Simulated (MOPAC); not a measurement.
**Single-point calculation of BBrClF (charge +1)**

System: BBrClF, charge +1, multiplicity 2.
Method: PM7, unrestricted, dispersion built in (MOPAC 23.2.5).

The geometry was optimised with PM7.

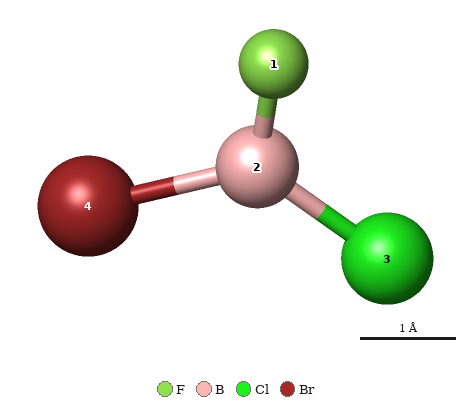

Fig. 1: The structure (ball-and-stick view, seen at a tilt; atoms are numbered from 1 in the order of the input). Bond lengths as drawn: B–Br 1.92 Å, B–Cl 1.72 Å and B–F 1.31 Å.

Input file (job.mop)
```
PM7 1SCF CHARGE=1 UHF DISP THREADS=1 AUX(PRECISION=6)
BBrClF, PM7

F     -0.037884 +1    -1.324948 +1    -0.535459 +1
B      0.005158 +1    -0.129514 +1     0.001788 +1
Cl    -0.361424 +1     0.035820 +1     1.670544 +1
Br     0.478046 +1     1.349363 +1    -1.129390 +1
```

Hardware: 1 thread of Arm Neoverse V1, 24 GiB of memory available, shared host.

Run as:
```bash
mopac job.mop
```

What the program printed
```
MOPAC v23.2.5
PM7 CALCULATION RESULTS

 *  PM7        - The PM7 Hamiltonian to be used
 *  UHF        - UNRESTRICTED HARTREE-FOCK CALCULATION
 *
 *
 *
 *                 CHARGE ON SYSTEM = +1
 *
 *
 *
 *  1SCF       - DO 1 SCF AND THEN STOP
 *  THREADS=1  - MULTI-THREADING NOT USED
 *  AUX        - OUTPUT AUXILIARY INFORMATION
 *  DISP       - PRINT DISPERSION AND HYDROGEN BOND ENERGIES
PM7 1SCF CHARGE=1 UHF DISP THREADS=1 AUX(PRECISION=6)
 BBrClF, PM7

   ATOM   CHEMICAL          X               Y               Z
  NUMBER   SYMBOL      (ANGSTROMS)     (ANGSTROMS)     (ANGSTROMS)

     1       F         -0.03788400  *  -1.32494800  *  -0.53545900  *
     2       B          0.00515800  *  -0.12951400  *   0.00178800  *
     3      Cl         -0.36142400  *   0.03582000  *   1.67054400  *
     4      Br          0.47804600  *   1.34936300  *  -1.12939000  *

          CARTESIAN COORDINATES

    NO.       ATOM           X           Y           Z

     1         F         -0.0379     -1.3249     -0.5355
     2         B          0.0052     -0.1295      0.0018
     3        Cl         -0.3614      0.0358      1.6705
     4        Br          0.4780      1.3494     -1.1294

           Empirical Formula: F B Cl Br  =     4 atoms

      MOLECULAR POINT GROUP   :   Cs

          UHF CALCULATION, NO. OF ALPHA ELECTRONS =   12
                           NO. OF BETA  ELECTRONS =   11

 -------------------------------------------------------------------------------
 PM7 1SCF CHARGE=1 UHF DISP THREADS=1 AUX(PRECISION=6)
 BBrClF, PM7

     1SCF WAS SPECIFIED, SO BFGS WAS NOT USED
     SCF FIELD WAS ACHIEVED

                              PM7 CALCULATION

          FINAL HEAT OF FORMATION =        102.31759 KCAL/MOL =     428.09679 KJ/MOL

          TOTAL ENERGY            =     -23170.23326 KCAL/MOL = ELECTRONIC ENERGY + CORE-CORE REPULSION
          ENERGY OF ATOMS         =      23272.66796 KCAL/MOL
                              SUM =        102.43470 KCAL/MOL
          DISPERSION ENERGY       =         -0.11711 KCAL/MOL
                              SUM =        102.31759 KCAL/MOL = FINAL HEAT OF FORMATION

          TOTAL ENERGY            =      -1004.75641 EV
          ELECTRONIC ENERGY       =      -2070.70203 EV
          CORE-CORE REPULSION     =       1065.94562 EV
          COSMO AREA              =        109.58 SQUARE ANGSTROMS
          COSMO VOLUME            =         95.24 CUBIC ANGSTROMS

          IONIZATION POTENTIAL    =         16.531539 EV
          ALPHA SOMO LUMO (EV)    =        -16.544 -6.913
          BETA  SOMO LUMO (EV)    =        -16.532 -9.988
          NO. OF ALPHA ELECTRONS  =         12
          NO. OF BETA  ELECTRONS  =         11
          MOLECULAR WEIGHT        =        145.1654         POINT GROUP:  Cs

          MOLECULAR DIMENSIONS (Angstroms)

            Atom       Atom       Distance
           Br     4   Cl     3     3.20464
           Cl     3    F     1     2.16968
            B     2    F     1     0.00002

          SCF CALCULATIONS        =          1

          WALL-CLOCK TIME         =      0.023 SECONDS
          COMPUTATION TIME        =      0.028 SECONDS

   ATOM   CHEMICAL          X               Y               Z
  NUMBER   SYMBOL      (ANGSTROMS)     (ANGSTROMS)     (ANGSTROMS)

     1       F         -0.03788400  *  -1.32494800  *  -0.53545900  *
     2       B          0.00515800  *  -0.12951400  *   0.00178800  *
     3      Cl         -0.36142400  *   0.03582000  *   1.67054400  *
     4      Br          0.47804600  *   1.34936300  *  -1.12939000  *

                             CARTESIAN COORDINATES

   1    F       -0.037884000    -1.324948000    -0.535459000
   2    B        0.005158000    -0.129514000     0.001788000
   3   Cl       -0.361424000     0.035820000     1.670544000
   4   Br        0.478046000     1.349363000    -1.129390000

           Empirical Formula: F B Cl Br  =     4 atoms

      MOLECULAR POINT GROUP   :   Cs

          ALPHA EIGENVALUES
 -46.41309 -31.04185 -30.51518 -22.70536 -22.06220 -21.48998 -20.51434 -18.51546
 -18.00410 -17.84500 -16.71469 -16.54384  -6.91342  -5.75666  -4.99714  -2.55618
  62.61150  62.79896  62.92771  63.76118  63.77008 225.20078 225.71279 226.24779
 228.48366 228.56004

           BETA EIGENVALUES
 -46.38601 -30.63343 -29.56314 -22.62384 -22.01256 -21.50247 -20.24139 -18.29068
 -17.79799 -16.69958 -16.53154  -9.98826  -6.90931  -5.62080  -4.92401  -2.52682
  62.64394  62.82229  62.95352  63.76336  63.77220 229.01531 229.02366 230.13657
 230.71029 231.03230

              NET ATOMIC CHARGES AND DIPOLE CONTRIBUTIONS

  ATOM NO.   TYPE          CHARGE      No. of ELECS.   s-Pop       p-Pop       d-Pop
    1          F          -0.235709        7.2357     1.94372     5.29199
    2          B           0.557114        2.4429     0.70995     1.73294
    3         Cl           0.024932        6.9751     1.99030     4.97949     0.00527
    4         Br           0.653663        6.3463     1.90492     4.43817     0.00325
 DIPOLE           X         Y         Z       TOTAL
 POINT-CHG.     0.696     2.664    -1.373     3.077
 HYBRID         0.016    -0.413    -0.312     0.518
 SUM            0.712     2.251    -1.685     2.900

          ATOMIC ORBITAL ELECTRON POPULATIONS

     Atom    s        px        py        pz      x^2-y^2     xz        z^2       yz        xy
    1  F   1.94372   1.87609   1.54453   1.87137
    2  B   0.70995   0.39103   0.61485   0.72706
    3 Cl   1.99030   1.79851   1.93986   1.24112   0.00019   0.00085   0.00223   0.00185   0.00017
    4 Br   1.90492   1.89392   1.33810   1.20616   0.00059   0.00030   0.00059   0.00135   0.00042

                    (SZ)    =    0.500000
                    (S**2)  =    0.751857

          ATOMIC ORBITAL SPIN POPULATIONS

    Atom   Total    s     px     py     pz   x^2-y^2  xz     z^2    yz     xy
         Atomic
    1  F  0.0091 -0.000 -0.000  0.009  0.000
    2  B -0.0128 -0.001 -0.001 -0.004 -0.007
    3 Cl  0.0329 -0.000  0.002  0.004  0.027  0.000 -0.000 -0.000  0.000  0.000
    4 Br  0.9709  0.010  0.014  0.344  0.603  0.000  0.000  0.000 -0.000  0.000

 *                    *
 * JOB ENDED NORMALLY *
 *                    *

 TOTAL JOB TIME:             0.03 SECONDS

 == MOPAC DONE ==
```

Results in brief

- outcome: converged
- total energy: −36.924117 hartree
- dispersion energy: −0.000187 hartree
- heat of formation: 102.32 kcal/mol
- basis functions: 26
- ⟨S²⟩: 0.752
- peak memory: 0.09 GiB

Remarks

MOPAC's energies along a path are heats of formation.
